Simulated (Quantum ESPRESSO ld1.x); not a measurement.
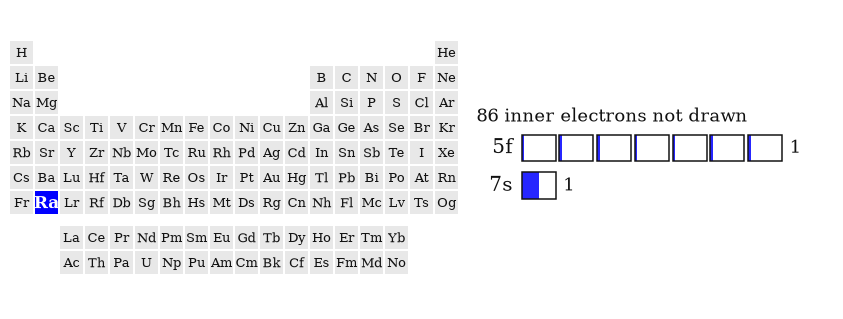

Figure 1. Left, the place of radium in the periodic table; right, the outer shells as the input fills them: a box for each of the 2l + 1 orbitals, shaded by the share of the shell that is filled, with the electron count at the right.

# Atomic calculation for Ra

- system: Ra, configuration [Rn] 5f1 7s1.
- method: non-relativistic Kohn-Sham, BLYP, spin-unpolarised, spherical densities, point nucleus (Quantum ESPRESSO ld1.x)

**Input**
```
 &input
    atom='Ra',
    iswitch=1,
    rel=0,
    dft='BLYP',
    config='[Rn] 5f1 7s1',
    verbosity='high',
    prefix='ld1',
    max_out_wfc=37,
    file_charge='ld1.rho',
 /
```

Hardware: 1 CPU thread, shared host.

**Output**
```
     Program LD1 v.7.5 starts

     Message from routine scf:
     warning: convergence not achieved
     --------------------------- All-electron run ----------------------------

     atomic number is 88.00
     dft =BLYP   lsd =0 sic =0 latt =0  beta=0.20 tr2=1.0E-14
     Exchange-correlation= BLYP
                           (   1   3   1   3   0   0   0)
     mesh =2011 r(mesh) =  99.74961 a.u. xmin = -7.00 dx = 0.00800
     1 Ry =  13.60569312 eV

     n l     nl                  e(Ry)          e(Ha)          e(eV)
     1 0     1S 1( 2.00)   -6730.094771028   -3365.047385514 -91567.6041433
     2 0     2S 1( 2.00)   -1154.716920213    -577.358460107 -15710.7240603
     2 1     2P 1( 6.00)   -1115.276670228    -557.638335114 -15174.1121224
     3 0     3S 1( 2.00)    -285.251984464    -142.625992232  -3881.0509633
     3 1     3P 1( 6.00)    -266.160430897    -133.080215448  -3621.2971443
     4 0     4S 1( 2.00)     -68.981711940     -34.490855970   -938.5440038
     4 1     4P 1( 6.00)     -60.338139203     -30.169069601   -820.9422056
     3 2     3D 1(10.00)    -230.488771608    -115.244385804  -3135.9594948
     5 0     5S 1( 2.00)     -14.140513833      -7.070256916   -192.3914918
     5 1     5P 1( 6.00)     -10.951481041      -5.475740521   -149.0024903
     4 2     4D 1(10.00)     -44.274875952     -22.137437976   -602.3903753
     6 0     6S 1( 2.00)      -2.019693218      -1.009846609    -27.4793261
     5 2     5D 1(10.00)      -5.496131817      -2.748065909    -74.7786829
     4 3     4F 1(14.00)     -22.185971262     -11.092985631   -301.8555166
     6 1     6P 1( 6.00)      -1.206571764      -0.603285882    -16.4162452
     5 3     5F 1( 1.00)      -0.010472745      -0.005236373     -0.1424890
     7 0     7S 1( 1.00)      -0.241983037      -0.120991519     -3.2923469

     final scf error:  2.1E-07 reached in 201 iterations

     Etot =  -46197.963193 Ry,  -23098.981596 Ha, -628555.310109 eV

     Ekin =   46189.763873 Ry,   23094.881937 Ha,  628443.752680 eV
     Encl = -109676.535404 Ry,  -54838.267702 Ha,-1492225.283506 eV
     Eh   =   18101.320401 Ry,    9050.660201 Ha,  246281.010502 eV
     Exc  =    -812.512063 Ry,    -406.256031 Ha,  -11054.789785 eV

     normalization and overlap integrals

     s(1S/1S) =  1.000000  <r> =   0.0172  <r2> =    0.0004  r(max) =   0.0115
     s(1S/2S) = -0.000000
     s(1S/3S) =  0.000000
     s(1S/4S) = -0.000000
     s(1S/5S) = -0.000000
     s(1S/6S) = -0.000000
     s(1S/7S) = -0.000000
     s(2S/2S) =  1.000000  <r> =   0.0721  <r2> =    0.0061  r(max) =   0.0620
     s(2S/3S) =  0.000000
     s(2S/4S) = -0.000000
     s(2S/5S) = -0.000000
     s(2S/6S) = -0.000000
     s(2S/7S) = -0.000000
     s(2P/2P) =  1.000000  <r> =   0.0608  <r2> =    0.0045  r(max) =   0.0480
     s(2P/3P) =  0.000000
     s(2P/4P) =  0.000000
     s(2P/5P) = -0.000000
     s(2P/6P) = -0.000000
     s(3S/3S) =  1.000000  <r> =   0.1802  <r2> =    0.0370  r(max) =   0.1671
     s(3S/4S) = -0.000000
     s(3S/5S) = -0.000000
     s(3S/6S) = -0.000000
     s(3S/7S) = -0.000000
     s(3P/3P) =  1.000000  <r> =   0.1710  <r2> =    0.0338  r(max) =   0.1567
     s(3P/4P) = -0.000000
     s(3P/5P) = -0.000000
     s(3P/6P) = -0.000000
     s(4S/4S) =  1.000000  <r> =   0.3881  <r2> =    0.1694  r(max) =   0.3689
     s(4S/5S) = -0.000000
     s(4S/6S) =  0.000000
     s(4S/7S) = -0.000000
     s(4P/4P) =  1.000000  <r> =   0.3886  <r2> =    0.1710  r(max) =   0.3659
     s(4P/5P) = -0.000000
     s(4P/6P) =  0.000000
     s(3D/3D) =  1.000000  <r> =   0.1485  <r2> =    0.0257  r(max) =   0.1233
     s(3D/4D) = -0.000000
     s(3D/5D) = -0.000000
     s(5S/5S) =  1.000000  <r> =   0.8209  <r2> =    0.7525  r(max) =   0.7700
     s(5S/6S) =  0.000000
     s(5S/7S) =  0.000000
     s(5P/5P) =  1.000000  <r> =   0.8632  <r2> =    0.8358  r(max) =   0.8014
     s(5P/6P) =  0.000000
     s(4D/4D) =  1.000000  <r> =   0.3874  <r2> =    0.1725  r(max) =   0.3544
     s(4D/5D) = -0.000000
     s(6S/6S) =  1.000000  <r> =   1.8984  <r2> =    4.0322  r(max) =   1.7137
     s(6S/7S) = -0.000000
     s(5D/5D) =  1.000000  <r> =   0.9870  <r2> =    1.1079  r(max) =   0.8822
     s(4F/4F) =  1.000000  <r> =   0.3806  <r2> =    0.1702  r(max) =   0.3044
     s(4F/5F) = -0.000000
     s(6P/6P) =  1.000000  <r> =   2.1842  <r2> =    5.3851  r(max) =   1.9168
     s(5F/5F) =  1.000000  <r> =  10.7731  <r2> =  269.4944  r(max) =   1.2746
     s(7S/7S) =  1.000000  <r> =   5.2752  <r2> =   31.3639  r(max) =   4.5479

     ------------------------ End of All-electron run ------------------------
```

**Outcome**

- outcome: not converged
- total energy: −23098.9816 hartree
- kinetic energy: 23094.8819 hartree
- electron–nucleus energy: −54838.2677 hartree
- Hartree energy: 9050.6602 hartree
- exchange–correlation energy: −406.256032 hartree
- SCF iterations: 201
- wall time: 1.1 s

**Diagnosis**

The run did not meet its convergence test in 201 iterations, so its last values are not results.

The version of Quantum ESPRESSO was 7.5.
